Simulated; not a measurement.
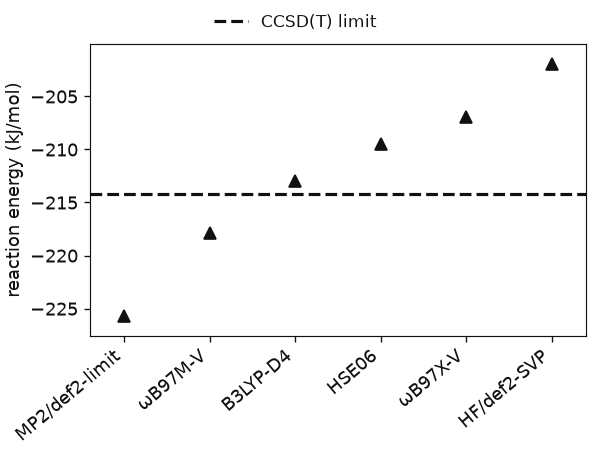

Electronic reaction energy of BSiH₅O (B[SiH2]O) + C₃H₁₀AlN (CN(C)[CH2][AlH2]) → C₂H₉NOSi (CN(C)[SiH2]O) + CH₆AlB (B[CH2][AlH2]) (SMILES in brackets) at several levels (functionals in def2-TZVPP unless a basis is named), isolated molecules at PBE0-D4 triple-zeta geometries, minima by their frequencies, no zero-point or thermal terms. The line is frozen-core CCSD(T) at the basis limit (MP2 extrapolated from triple and quadruple zeta, plus CCSD(T) less MP2 in a smaller set). No dispersion term is added to HSE06. The distance of HF/def2-SVP to the limit includes basis error.

> What do zero-point energy and temperature add?

Zero-point change 4.1 kJ/mol; at 298.15 K and 1 bar the CCSD(T) limit plus thermal terms gives an enthalpy of reaction of −209.8 and a free energy of −212.7 kJ/mol (harmonic PBE0-D4 modes, ideal gas).

> Which level comes closest to the line (CCSD(T) limit), and which misses most?

Closest B3LYP-D4 (−213.0 kJ/mol), against −214.2 kJ/mol; farthest HF/def2-SVP (−202.0 kJ/mol).

Known limits of this run: one conformer of each flexible molecule.
